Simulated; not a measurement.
## Simulated STM of Pt(100)-(2x1)-Tl surface alloy

Aim: Tersoff-Hamann images and vacuum spectra of Pt(100)-(2x1)-Tl surface alloy.

Program: an electronic-structure code. Level of theory: plane-wave DFT, PBE-D3(BJ), built-in PAW, in the first sound run; inputs show where later runs differ. Results are calculated unless marked as measured.

### 1. Set-up

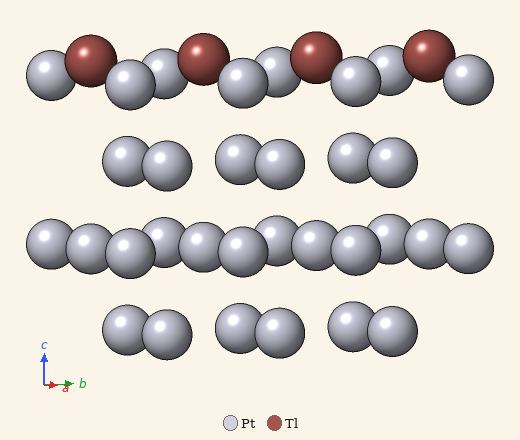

The starting structure, seen from the side, with the c axis up (platinum light grey, thallium brown). 1×3×1 cells are drawn. Some periodic images of atoms are drawn too.

The cell holds 8 atoms: 7 Pt and 1 Tl. Its edges and angles: a = 5.544 Å, b = 2.772 Å, c = 23.324 Å, α = 90.0°, β = 90.0°, γ = 90.0°. Vacuum lies along c.

### 2. Relaxing the slab

The structure is relaxed first, because levels and dipoles at a surface follow the positions of the outer atoms.

Input file input.yaml:

```yaml
crystal:
  lattice:
    - [5.5437171645, 0.0, 0.0]
    - [0.0, 2.7718585823, 0.0]
    - [0.0, 0.0, 23.324]
  atoms:
    - { symbol: Pt, position: [0.25, 0.5, 0.3644314869] }
    - { symbol: Pt, position: [0.75, 0.5, 0.3644314869] }
    - { symbol: Pt, position: [0.0, 0.0, 0.4484651003] }
    - { symbol: Pt, position: [0.5, 0.0, 0.4484651003] }
    - { symbol: Pt, position: [0.25, 0.5, 0.5324987138] }
    - { symbol: Pt, position: [0.75, 0.5, 0.5324987138] }
    - { symbol: Pt, position: [0.0, 0.0, 0.6165323272] }
    - { symbol: Tl, position: [0.5, 0.0, 0.6355685131] }
kpoints:
  mp_grid: { grid: [5, 10, 1] }
hamiltonian:
  xc: pbe
  dispersion: d3bj
scf:
  occupations: { method: fermi_dirac, width: 0.1 }
  convergence: { dr2_threshold: 1.0e-08 }
efield:
  axis: 3
  dipole_correction: true
  ramp_position: 0.97
  ramp_width: 0.06
relax:
  f_tol: 0.015
  max_steps: 90
  constraints: [{ sites: [0, 1, 2, 3] }]
output:
  write_potential: true
  write_density: true
  volumetric_format: npy
```

On the command line:

```
> dft run input.yaml --threads 4 --pin off --max-ram 6144MiB --backend cpu --events-out ev --progress --plain --runs-dir out
```

Numbers of over 12 decimals in the logs are rounded to 6 here.

What it wrote:

```text
Engine: dft, aarch64-unknown-linux-gnu
Pseudopotentials: kind: paw
Pseudopotential: Pt, paw, valence charge 18, recommended cutoff 420 eV (normal), Pt.paw
Pseudopotential: Tl, paw, valence charge 13, recommended cutoff 420 eV (normal), Tl.paw
Functional definition: PBE
  parameter kappa = 0.804
  parameter beta = 0.066725
  exchange = pbe_x(kappa = kappa, mu = beta*pi^2/3)
  correlation = pbe_c(beta = beta)
Crystal: 8 atoms, lattice volume = 358.406 Å³
Basis set: ecut = 420 eV, 7047 PW (Γ), exchange–correlation on 80×40×320 points (8 copies of the dense FFT grid, shifted against one another)
Bands: 84, of which v1, the nominal top of the filled ones, is band 70 counted from 1 (69 counted from 0)
Symmetry: 4 space group operations
Space group: Pmm2 (ITA 25), of the structure as read, at distance tolerance 7.1e-5 Å
k-points: 18 of 50
Non-local potential: Pt, projectors of the file, l = 0: 3, l = 1: 2, l = 2: 2, l = 3: 1
Non-local potential: Tl, projectors of the file, l = 0: 2, l = 1: 2, l = 2: 2, l = 3: 1
PAW form: soft (Blöchl's): semilocal exchange-correlation on the pseudo side does not see the compensation charge
PAW one-centre angular grid: Pt, 590 points (default); XC on 64 Gauss nodes
PAW one-centre angular grid: Tl, 590 points (default); XC on 64 Gauss nodes
Initial density: superposition of atomic densities (neutral atoms: chi_scale 0, normalization atom), corrected by the library's trained network
Initial wavefunctions: pseudopotential atomic-orbital guess
Functional: x = pbe(κ = 0.804, μ = 0.219515), c = pbe(β = 0.066725)
SCF iter   1: F=—  HF=-99107.005563 eV  |F-HF|=—  |Δ(HF+E_count)|=         —  Δρ=8.71e-3  dr2=3.30e0  ethr=1.77e-3  p=0.076 e·Å  D=3.85e-2 V/Å  ΔV_dip=-0.90 eV  dr2_dipole=9.07e-1  V_vac-E_F(+/−)=4.26/5.15 eV  ⟨swp⟩=8.4  Hψ=6678  notcnv=0  defer=31
efield: sawtooth ramp at fractional position 0.9700 (set: `efield.ramp_position`, or a place that a band, a saddle search or an elastic batch's reference lends), width 0.0600; the density the first Hamiltonian is built on has a dipole p = 0.076 e·Å; the dipole correction subtracts the counter field D = 3.85e-2 V/Å, which shifts the + side's vacuum level by -0.90 eV against the − side's; the planar-averaged density in the ramp window peaks in size at 5.9e-6 e/Å³
preconditioner: auto → LDOS  [metal: Δε(μ)=0.008 eV  Ē_g=8.152 eV  σ=0.100 eV  W_gap=0.02  n_scr=58 (ndim 8)  ℏωp=17.9 eV  f_vac=0.585  D(μ)=12.77/eV (n_scr^D=92)  β→1.0]
SCF iter   2: F=—  HF=-99106.950182 eV  |F-HF|=—  |Δ(HF+E_count)|=   5.54e-2  Δρ=4.46e-3  dr2=2.53e-1  ethr=1.77e-3  p=0.084 e·Å  D=4.23e-2 V/Å  ΔV_dip=-0.99 eV  dr2_dipole=5.53e-2  V_vac-E_F(+/−)=4.65/5.64 eV  ⟨swp⟩=2.0  Hψ=1827  notcnv=0  defer=65
SCF iter   3: F=—  HF=-99106.944917 eV  |F-HF|=—  |Δ(HF+E_count)|=   5.26e-3  Δρ=1.88e-3  dr2=1.13e-1  ethr=1.82e-4  p=0.086 e·Å  D=4.37e-2 V/Å  ΔV_dip=-1.02 eV  dr2_dipole=1.40e-2  V_vac-E_F(+/−)=4.54/5.56 eV  ⟨swp⟩=2.0  Hψ=2208  notcnv=0  defer=69
SCF iter   4: F=—  HF=-99106.936784 eV  |F-HF|=—  |Δ(HF+E_count)|=   8.13e-3  Δρ=6.28e-4  dr2=3.72e-3  ethr=8.15e-5  p=0.090 e·Å  D=4.54e-2 V/Å  ΔV_dip=-1.06 eV  dr2_dipole=5.43e-5  V_vac-E_F(+/−)=4.60/5.66 eV  ⟨swp⟩=2.0  Hψ=2008  notcnv=0  defer=69
SCF iter   5: F=—  HF=-99106.936687 eV  |F-HF|=—  |Δ(HF+E_count)|=   9.64e-5  Δρ=2.78e-4  dr2=8.37e-4  ethr=2.68e-6  p=0.090 e·Å  D=4.55e-2 V/Å  ΔV_dip=-1.06 eV  dr2_dipole=2.22e-7  V_vac-E_F(+/−)=4.60/5.66 eV  ⟨swp⟩=2.6  Hψ=2427  notcnv=0  defer=69
SCF iter   6: F=—  HF=-99106.936689 eV  |F-HF|=—  |Δ(HF+E_count)|=   1.62e-6  Δρ=1.04e-4  dr2=1.95e-4  ethr=6.02e-7  p=0.091 e·Å  D=4.58e-2 V/Å  ΔV_dip=-1.07 eV  dr2_dipole=8.34e-7  V_vac-E_F(+/−)=4.59/5.66 eV  ⟨swp⟩=2.2  Hψ=2014  notcnv=0  defer=69
SCF iter   7: F=—  HF=-99106.936672 eV  |F-HF|=—  |Δ(HF+E_count)|=   1.72e-5  Δρ=4.51e-5  dr2=1.59e-5  ethr=1.40e-7  p=0.091 e·Å  D=4.58e-2 V/Å  ΔV_dip=-1.07 eV  dr2_dipole=8.33e-7  V_vac-E_F(+/−)=4.59/5.66 eV  ⟨swp⟩=1.5  Hψ=1590  notcnv=0  defer=69
SCF iter   8: F=—  HF=-99106.936689 eV  |F-HF|=—  |Δ(HF+E_count)|=   1.72e-5  Δρ=1.97e-5  dr2=3.10e-6  ethr=1.15e-8  p=0.091 e·Å  D=4.58e-2 V/Å  ΔV_dip=-1.07 eV  dr2_dipole=3.00e-8  V_vac-E_F(+/−)=4.59/5.66 eV  ⟨swp⟩=2.0  Hψ=2133  notcnv=0  defer=69
SCF iter   9: F=—  HF=-99106.936331 eV  |F-HF|=—  |Δ(HF+E_count)|=   3.58e-4  Δρ=1.09e-5  dr2=9.47e-7  ethr=2.23e-9  p=0.091 e·Å  D=4.58e-2 V/Å  ΔV_dip=-1.07 eV  dr2_dipole=5.12e-9  V_vac-E_F(+/−)=4.59/5.66 eV  ⟨swp⟩=1.5  Hψ=1660  notcnv=0  defer=66
SCF iter  10: F=—  HF=-99106.936332 eV  |F-HF|=—  |Δ(HF+E_count)|=   4.44e-7  Δρ=4.82e-6  dr2=2.50e-7  ethr=6.81e-10  p=0.091 e·Å  D=4.58e-2 V/Å  ΔV_dip=-1.07 eV  dr2_dipole=2.53e-10  V_vac-E_F(+/−)=4.59/5.66 eV  ⟨swp⟩=1.7  Hψ=1648  notcnv=0  defer=66
SCF iter  11: F=—  HF=-99106.936332 eV  |F-HF|=—  |Δ(HF+E_count)|=   1.78e-7  Δρ=1.25e-6  dr2=1.05e-8  ethr=1.80e-10  p=0.091 e·Å  D=4.58e-2 V/Å  ΔV_dip=-1.07 eV  dr2_dipole=6.74e-11  V_vac-E_F(+/−)=4.59/5.66 eV  ⟨swp⟩=1.9  Hψ=1725  notcnv=0  defer=66
SCF iter  12: F=-99106.936332 eV  HF=-99106.936332 eV  |F-HF|=4.32e-9  |Δ(HF+E_count)|=   4.23e-8  Δρ=4.23e-7  dr2=2.53e-9  ethr=7.19e-12  p=0.091 e·Å  D=4.58e-2 V/Å  ΔV_dip=-1.07 eV  dr2_dipole=1.54e-10  V_vac-E_F(+/−)=4.59/5.66 eV  ⟨swp⟩=9.6  Hψ=10155  notcnv=0
SCF 1 converged in 12 iterations: F = -99106.936332 eV  dr2 = 2.53e-9
  greatest PAW one-centre occupation: 1.000 electrons in one spin orbital (limit 2), on the Pt atom at site 3 (counted from 0), in its partial waves of l = 0
relax step   1: F+E_penalty+E_count = -99106.93633193 eV  Δ(F+E_penalty+E_count) = +0.000e0 eV  max|allowed force component| = 4.252e-1 eV/Å  Δτ_max = 0.0000 Å  (12 SCF iters, accepted)
Initial density: handed on by an earlier stage of this run
Initial wavefunctions: those handed on with the density
iter 1 solved again at ethr=1.54e-4 eV; its pass at ethr=3.10e-3 eV (dr2=2.14e-1 eV) is discarded
SCF iter   1: F=—  HF=-99107.003740 eV  |F-HF|=—  |Δ(HF+E_count)|=         —  Δρ=4.81e-3  dr2=1.58e-1  ethr=1.54e-4  p=0.091 e·Å  D=4.58e-2 V/Å  ΔV_dip=-1.07 eV  dr2_dipole=4.76e-2  V_vac-E_F(+/−)=4.58/5.65 eV  ⟨swp⟩=2.0  Hψ=5877  notcnv=0  defer=57
[...]
SCF iter   6: F=—  HF=-99107.000925 eV  |F-HF|=—  |Δ(HF+E_count)|=   3.53e-4  Δρ=1.23e-5  dr2=1.36e-6  ethr=5.29e-9  p=0.110 e·Å  D=5.58e-2 V/Å  ΔV_dip=-1.30 eV  dr2_dipole=4.00e-9  V_vac-E_F(+/−)=4.36/5.66 eV  ⟨swp⟩=1.4  Hψ=1652  notcnv=0  defer=68
SCF iter   7: F=—  HF=-99107.000926 eV  |F-HF|=—  |Δ(HF+E_count)|=   8.45e-7  Δρ=5.30e-6  dr2=2.11e-7  ethr=9.78e-10  p=0.110 e·Å  D=5.58e-2 V/Å  ΔV_dip=-1.30 eV  dr2_dipole=4.50e-9  V_vac-E_F(+/−)=4.36/5.66 eV  ⟨swp⟩=1.6  Hψ=1586  notcnv=0  defer=68
SCF iter   8: F=—  HF=-99107.000926 eV  |F-HF|=—  |Δ(HF+E_count)|=   2.85e-7  Δρ=1.59e-6  dr2=1.82e-8  ethr=1.52e-10  p=0.110 e·Å  D=5.58e-2 V/Å  ΔV_dip=-1.30 eV  dr2_dipole=3.12e-10  V_vac-E_F(+/−)=4.36/5.66 eV  ⟨swp⟩=2.1  Hψ=1882  notcnv=0  defer=68
SCF iter   9: F=-99107.000926 eV  HF=-99107.000926 eV  |F-HF|=7.44e-9  |Δ(HF+E_count)|=   3.30e-8  Δρ=7.21e-7  dr2=3.61e-9  ethr=7.19e-12  p=0.110 e·Å  D=5.58e-2 V/Å  ΔV_dip=-1.30 eV  dr2_dipole=3.36e-11  V_vac-E_F(+/−)=4.36/5.66 eV  ⟨swp⟩=9.4  Hψ=10219  notcnv=0
SCF 3 converged in 9 iterations: F = -99107.000926 eV  dr2 = 3.61e-9
relax step   3: F+E_penalty+E_count = -99107.00092599 eV  Δ(F+E_penalty+E_count) = -5.115e-3 eV  max|allowed force component| = 2.111e-2 eV/Å  Δτ_max = 0.0207 Å  (9 SCF iters, accepted)
SCF iter   1: F=—  HF=-99107.001337 eV  |F-HF|=—  |Δ(HF+E_count)|=         —  Δρ=1.19e-4  dr2=3.49e-5  ethr=1.57e-6  p=0.110 e·Å  D=5.58e-2 V/Å  ΔV_dip=-1.30 eV  dr2_dipole=1.60e-6  V_vac-E_F(+/−)=4.36/5.66 eV  ⟨swp⟩=2.3  Hψ=2820  notcnv=0  defer=69
efield: sawtooth ramp at fractional position 0.9700 (set: `efield.ramp_position`, or a place that a band, a saddle search or an elastic batch's reference lends), width 0.0600; the density the first Hamiltonian is built on has a dipole p = 0.110 e·Å; the dipole correction subtracts the counter field D = 5.58e-2 V/Å, which shifts the + side's vacuum level by -1.30 eV against the − side's; the planar-averaged density in the ramp window peaks in size at 1.4e-6 e/Å³
preconditioner: auto → LDOS  [metal: Δε(μ)=0.008 eV  Ē_g=8.134 eV  σ=0.100 eV  W_gap=0.02  n_scr=58 (ndim 8)  ℏωp=17.9 eV  f_vac=0.581  D(μ)=12.37/eV (n_scr^D=80)  β→1.0]
SCF iter   2: F=—  HF=-99107.001339 eV  |F-HF|=—  |Δ(HF+E_count)|=   2.12e-6  Δρ=2.91e-5  dr2=1.22e-5  ethr=2.51e-8  p=0.110 e·Å  D=5.56e-2 V/Å  ΔV_dip=-1.30 eV  dr2_dipole=1.19e-6  V_vac-E_F(+/−)=4.37/5.66 eV  ⟨swp⟩=2.6  Hψ=2690  notcnv=0  defer=69
SCF iter   3: F=—  HF=-99107.000987 eV  |F-HF|=—  |Δ(HF+E_count)|=   3.52e-4  Δρ=1.74e-5  dr2=1.88e-6  ethr=8.80e-9  p=0.110 e·Å  D=5.56e-2 V/Å  ΔV_dip=-1.30 eV  dr2_dipole=1.90e-9  V_vac-E_F(+/−)=4.36/5.66 eV  ⟨swp⟩=2.0  Hψ=2243  notcnv=0  defer=69
SCF iter   4: F=—  HF=-99107.000987 eV  |F-HF|=—  |Δ(HF+E_count)|=   1.01e-7  Δρ=6.20e-6  dr2=4.48e-7  ethr=1.36e-9  p=0.110 e·Å  D=5.56e-2 V/Å  ΔV_dip=-1.30 eV  dr2_dipole=1.65e-8  V_vac-E_F(+/−)=4.36/5.66 eV  ⟨swp⟩=2.0  Hψ=2169  notcnv=0  defer=69
SCF iter   5: F=—  HF=-99107.000987 eV  |F-HF|=—  |Δ(HF+E_count)|=   1.12e-7  Δρ=3.50e-6  dr2=1.46e-7  ethr=3.22e-10  p=0.110 e·Å  D=5.56e-2 V/Å  ΔV_dip=-1.30 eV  dr2_dipole=3.38e-9  V_vac-E_F(+/−)=4.36/5.66 eV  ⟨swp⟩=2.0  Hψ=2111  notcnv=0  defer=69
SCF iter   6: F=—  HF=-99107.000988 eV  |F-HF|=—  |Δ(HF+E_count)|=   7.80e-8  Δρ=1.92e-6  dr2=4.58e-8  ethr=1.05e-10  p=0.110 e·Å  D=5.56e-2 V/Å  ΔV_dip=-1.30 eV  dr2_dipole=1.92e-9  V_vac-E_F(+/−)=4.36/5.66 eV  ⟨swp⟩=1.7  Hψ=1794  notcnv=0  defer=69
SCF iter   7: F=-99107.000988 eV  HF=-99107.000988 eV  |F-HF|=7.09e-9  |Δ(HF+E_count)|=   4.79e-8  Δρ=5.72e-7  dr2=4.75e-9  ethr=7.19e-12  p=0.110 e·Å  D=5.56e-2 V/Å  ΔV_dip=-1.30 eV  dr2_dipole=6.49e-10  V_vac-E_F(+/−)=4.36/5.66 eV  ⟨swp⟩=8.0  Hψ=10422  notcnv=0
SCF 4 converged in 7 iterations: F = -99107.000988 eV  dr2 = 4.75e-9
relax step   4: F+E_penalty+E_count = -99107.00098758 eV  Δ(F+E_penalty+E_count) = -6.158e-5 eV  max|allowed force component| = 2.314e-3 eV/Å  Δτ_max = 0.0050 Å  (7 SCF iters, accepted)
NSCF: frozen V_eff on 18 k-points
the band table was solved once a step of the walk had ended and its energy, with any forces and stress, was formed, with the checks that follow a solve (8225 applications of the Hamiltonian). They found nothing against the state; the energy, forces and stress were not computed again (output.eigenvalues in the input reference)
WARN: The input density's exchange-correlation potential varies sharply where the density is thin. Do not read a vacuum level from v_tot or v_xc, or from such a field of the output density. On a cell that repeats whose density bears no net charge and no dipole along the vacuum's axis use v_es (v_loc + v_h of the components); under efield.dipole_correction with no amplitude use v_es + v_field, which holds any external [...]
SCF converged after 7 iterations
Free energy (F): -99107.000988 eV
Harris-Foulkes:  -99107.000988 eV  (|F-HF|=7.09e-9)
Internal energy: -99106.610261 eV  (E = F + TS)
E sigma→0 (E₀):  -99106.805624 eV
Entropy (-TS):   -0.390726 eV (-48.841 meV/atom)
Fermi energy:    4.490466 eV
Dipole field:    D = 0.055575 V/Å  (p = 0.110076 e·Å, saw-weighted, corrected)
Work function:   Φ+ = 4.3651 eV   Φ− = 5.6613 eV
Levels:          The Fermi level and band energies are counted from a zero that moves with the ramp; work functions are not
--- Per-component energies (eV) ---
  E_band       = -3301.238977
  E_kinetic    = 4796.580073
  E_local      = -205777.362001  (includes V_loc(G=0)·N_el)
  E_nonlocal   = 1719.147821
  E_hartree    = 100255.669852
  E_xc         = -2059.138000
  E_vxc        = -2256.414805  (∫ρ·V_xc dr)
  E_paw        = -76344.927753  (= ΣΔE_a)
  E_vpaw       = -2296.586562  (= ΣTr[D̂ρ^β])
  E_aug_tail   = 0.001423  (compensation charges beyond the density's cutoff)
  E_efield     = 0.003059  (sawtooth field / dipole correction)
  E_vefield    = 2.060508  (∫n·V_field dr)
  E_ewald      = 78307.609653
  E_disp       = -4.194388  (pairwise vdW)
  E_smearing   = -0.390726  (= −TS)
  E_closure    = -0.000000  (closes the sum)
  Σ components = -99107.000988   (vs F -99107.000988, Δ=0.00e0)
--- Forces (eV/Å), atoms counted from 1 ---
  atom   1  Pt     0.01679292     0.00000000     0.04165134
  atom   2  Pt    -0.01679292     0.00000000     0.04165134
  atom   3  Pt     0.00000000    -0.00000000    -0.25079362
  atom   4  Pt     0.00000000     0.00000000     0.16637191
  atom   5  Pt    -0.00003643     0.00000000    -0.00064185
  atom   6  Pt     0.00003643    -0.00000000    -0.00064185
  atom   7  Pt     0.00000000     0.00000000     0.00231437
  atom   8  Tl     0.00000000     0.00000000     0.00008544
  max |Σ_I F_I| component: 2.93e-6 eV/Å
--- Band table (eV; the first three rows and the last of 18) ---
  k-point 0: bands = [... 66 lower, 4.1096, 4.2193, 4.4858, 4.5100, 4.5708, 4.6658, 4.7047, 5.0487, ... 10 higher]
  k-point 1: bands = [... 66 lower, 3.7585, 3.8838, 4.3231, 4.4070, 4.4209, 4.6714, 5.3968, 5.5210, ... 10 higher]
  k-point 2: bands = [... 66 lower, 3.7762, 4.0167, 4.2410, 4.5642, 4.7157, 5.0465, 6.0080, 6.1476, ... 10 higher]
  k-point 17: bands = [... 66 lower, 4.5315, 4.6538, 4.6690, 4.9122, 6.9127, 6.9192, 7.2299, 7.3362, ... 10 higher]
--- Relaxed structure (4 steps of the walk, 4 accepted, 0 SCFs on fresh bases) ---
  F+E_penalty+E_count = -99107.00098758 eV   max|allowed force component| = 2.314e-3 eV/Å
  atoms:
    - { symbol: Pt, position: [0.250000, 0.5, 0.364431] }
    - { symbol: Pt, position: [0.75, 0.5, 0.364431] }
    - { symbol: Pt, position: [0.0, 0.0, 0.448465] }
    - { symbol: Pt, position: [0.500000, 0.0, 0.448465] }
    - { symbol: Pt, position: [0.257063, 0.5, 0.533510] }
    - { symbol: Pt, position: [0.742937, 0.5, 0.533510] }
    - { symbol: Pt, position: [0.0, -8.661958200742958e-19, 0.614678] }
    - { symbol: Tl, position: [0.500000, 4.23472880142321e-18, 0.644634] }
```

Wall time 60 s (4 threads of Arm Neoverse V1, shared host); peak memory 1.1 GiB; 3.9 min of CPU time.

Relaxation path:

| step | energy less that of the first step (eV) | largest force component (eV/Å) |
| --- | --- | --- |
| 1 | 0.0000 | 0.4252 |
| 2 | -0.0595 | 0.2757 |
| 3 | -0.0646 | 0.0211 |
| 4 | -0.0647 | 0.0023 |

Forces are held to the 4 operations that the run works with; a distortion that breaks them can't arise in this run.

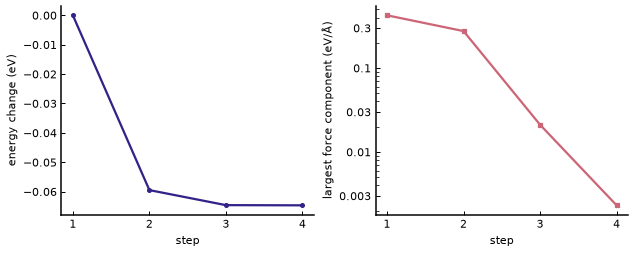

Energy and largest force along the relaxation.

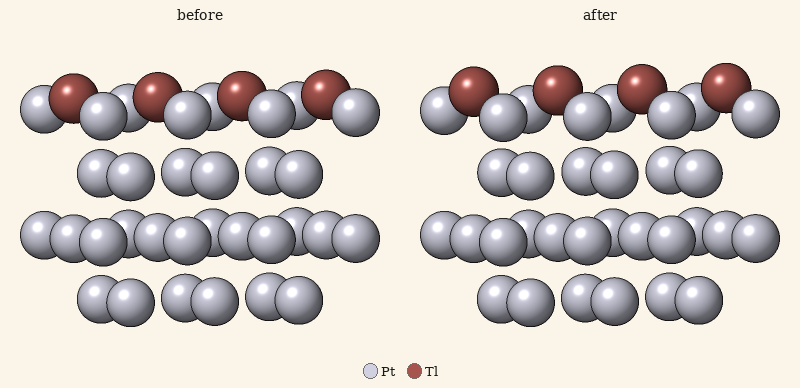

The structure before and after the relaxation, drawn at the same scale.

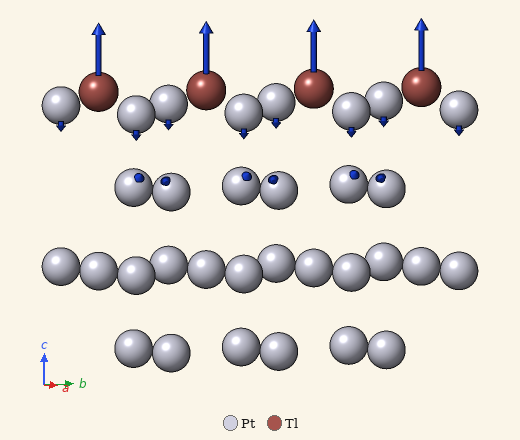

Displacements in the relaxation, exaggerated; the longest in the cell stands for 0.21 Å. 1×3×1 cells are drawn. Some periodic images of atoms are drawn too.

The atoms that moved most (Å):

| atom | dx | dy | dz | length |
| --- | --- | --- | --- | --- |
| Tl8 | 0.000 | 0.000 | 0.211 | 0.211 |
| Pt5 | 0.039 | 0.000 | 0.024 | 0.046 |
| Pt6 | -0.039 | 0.000 | 0.024 | 0.046 |
| Pt7 | 0.000 | 0.000 | -0.043 | 0.043 |

Numbers from this step:

```yaml
energy_at_zero_smearing: -99106.8056 eV
work_function_upper_face: 4.365 eV
work_function_lower_face: 5.661 eV
dipole_along_the_normal: 0.1101 e·Å
step_between_the_vacuum_levels: -1.296 eV
```

The relaxation took 4 steps and lowered the energy by 0.065 eV; the largest force on the free atoms ends at 0.0023 eV/Å.

The work function of the upper face is 4.37 eV.

(Continued in part 2 of 3.)

[Logs are printed without paths, hosts, clocks, repeated set-up lines and the standing remarks that a program may print on its own settings, such as how far it seeks lower states.]

[Hosts, paths, dates, database ids (printed as entryN), source tags and the programs' standing remarks are cut or masked in the printed files.]
